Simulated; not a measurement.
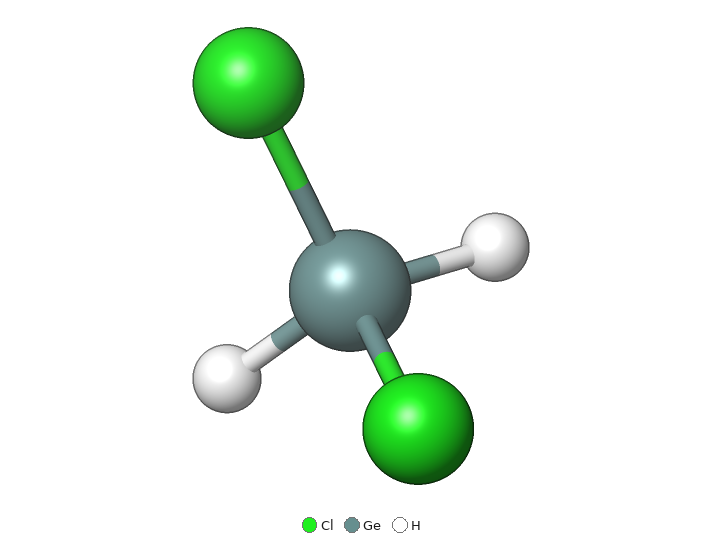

A ball-and-stick model of a molecule.

The geometry was computed by an optimisation with PBE0-D4/def2-TZVP.

**Give the formula.**

Cl2GeH2, 5 atoms: 2 chlorine, 1 germanium and 2 hydrogen.

**How many bonds of each kind are drawn?**

2 Cl–Ge, 2 Ge–H.

**Write the SMILES.**

[Cl][GeH2][Cl]

**Give the symmetry (Schoenflies symbol).**

C2v.

More results for the same structure follow; atom numbers are the same in all pictures, views and colours differ.

**Geometry**

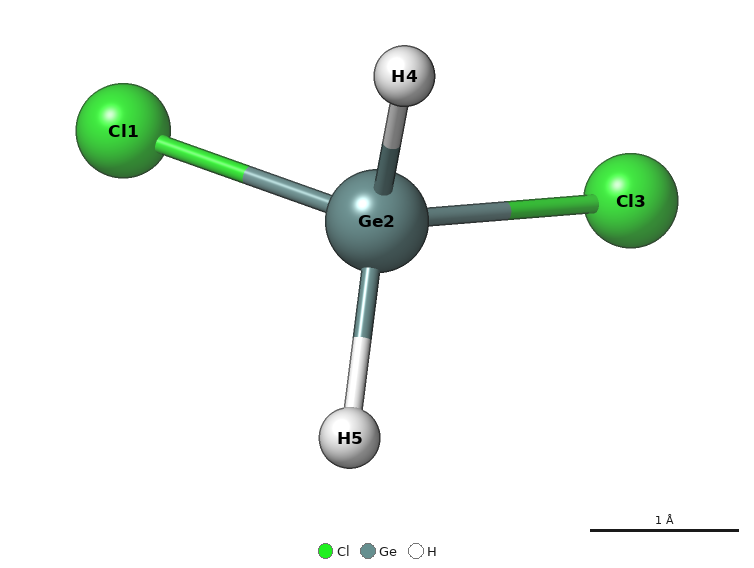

Atoms carry their numbers in the input.

Which atoms are bonded, and how long are the bonds?

```tsv
bond	length (Å)
Cl1–Ge2	2.140
Ge2–Cl3	2.140
Ge2–H4	1.528
Ge2–H5	1.528
```

**Charges**

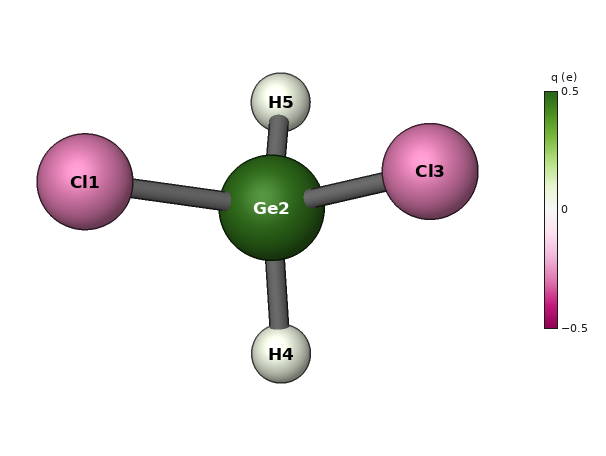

Atoms are coloured by their Mulliken charges. Level of theory: RKS PBE0-D4/def2-TZVP.

Give the Mulliken charges atom by atom.

| atom | value (e) |
| --- | --- |
| Cl1 | −0.29 |
| Ge2 | 0.47 |
| Cl3 | −0.29 |
| H4 | 0.05 |
| H5 | 0.05 |

**Levels of theory compared**

Program: an electronic-structure code.

At this fixed geometry, give dipole (D), HOMO–LUMO gap (eV), HOMO energy (eV) at these levels: B3LYP-D4/def2-TZVPP; PBE-D4/def2-TZVPP; r2SCAN-D4/def2-TZVPP; ωB97M-V/def2-TZVPP.

```json
{"level": "B3LYP-D4/def2-TZVPP", "dipole (D)": "1.92", "HOMO–LUMO gap (eV)": "7.75", "HOMO energy (eV)": "−8.75"}
{"level": "PBE-D4/def2-TZVPP", "dipole (D)": "1.82", "HOMO–LUMO gap (eV)": "5.96", "HOMO energy (eV)": "−7.63"}
{"level": "r2SCAN-D4/def2-TZVPP", "dipole (D)": "1.92", "HOMO–LUMO gap (eV)": "6.62", "HOMO energy (eV)": "−8.00"}
{"level": "ωB97M-V/def2-TZVPP", "dipole (D)": "1.96", "HOMO–LUMO gap (eV)": "12.55", "HOMO energy (eV)": "−11.24"}
```

**Vibrations**

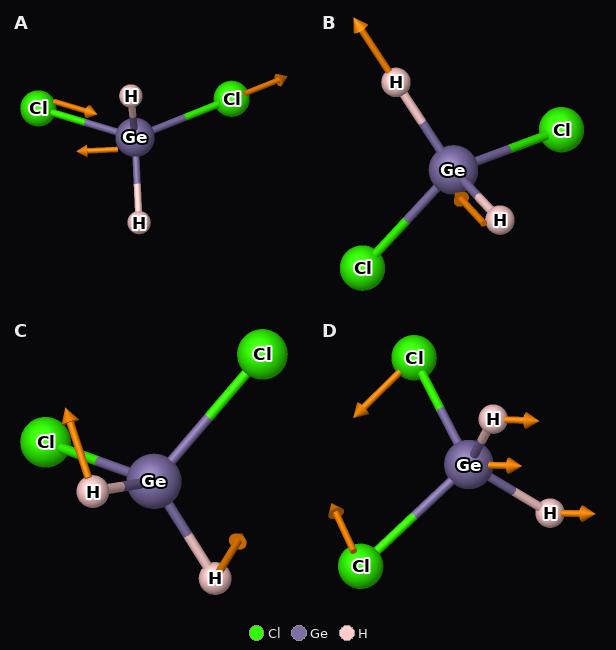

4 normal modes of one molecule or complex, as arrows. Harmonic vibrations computed with RKS PBE0-D4/def2-TZVP at a stationary point of the same level.

**Match the panels to the wavenumbers 149 cm⁻¹, 441 cm⁻¹, 852 cm⁻¹, 2207 cm⁻¹.**

A: 441 cm⁻¹, out-of-phase stretching of 2 Ge–Cl bonds
B: 2207 cm⁻¹, out-of-phase stretching of 2 Ge–H bonds
C: 852 cm⁻¹, H–Ge–H bending
D: 149 cm⁻¹, Cl–Ge–Cl bending

Mulliken values depend strongly on the basis set and can even reverse the polarity of a bond.

Wall time of the runs with 5 atoms in the input: PBE-D4/def2-TZVPP single point, 1.9 s; B3LYP-D4/def2-TZVPP single point, 2.9 s; r2SCAN-D4/def2-TZVPP single point, 4 s; wB97M-V/def2-TZVPP single point, 8.5 s; PBE0-D4/def2-TZVP relaxation, 11 s; PBE0-D4/def2-TZVP vibrational analysis, 29 s. They ran on 2 threads (processor not recorded). This isn't a like-for-like benchmark. The program was a development build.
